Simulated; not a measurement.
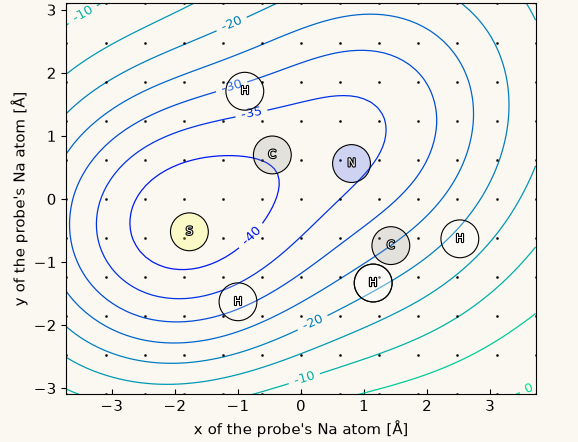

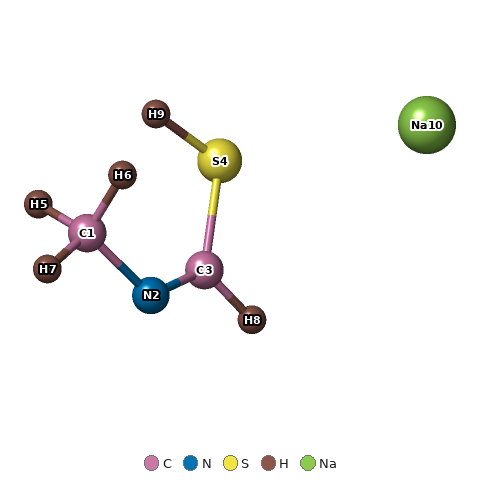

Energy landscape of C₂H₅NS (SMILES CN=CS) with the probe Na+. 
- The probe is moved over a plane parallel to the molecule's main plane, 3.99 Å above it.
- Coordinates scanned: (1) x of the probe's Na atom; (2) y of the probe's Na atom.
- Nothing is relaxed (molecule and probe rigid).
- Grid: 13 × 11 points.
- Points are written as (first, second).
- Energies: kJ/mol, counted from molecule and probe far apart, each relaxed in its own basis (no counterpoise correction).
- Level of theory: RKS B3LYP-D4/def2-SVP.

The picture shows contour lines labelled in kJ/mol, dots at the grid points, labelled circles for the molecule's atoms, projected on the plane. Between grid points the surface is interpolated. The second picture is the structure at the lowest point.

**What does the map say about the system?**

The lowest grid point is at (−1.86 Å, 0.00 Å), −43.3 kJ/mol from molecule and probe far apart, each relaxed in its own basis (no counterpoise correction). No other kind of well shows on this grid. The highest grid point, (3.72 Å, −3.10 Å), lies 43.8 kJ/mol above the lowest. Near the minimum the curvatures are about 0.065 and 0.12 eV/Å² along the soft and the stiff direction.

The whole map (143 points run) took 13 min on 1 thread of Arm Neoverse V1 (shared host).
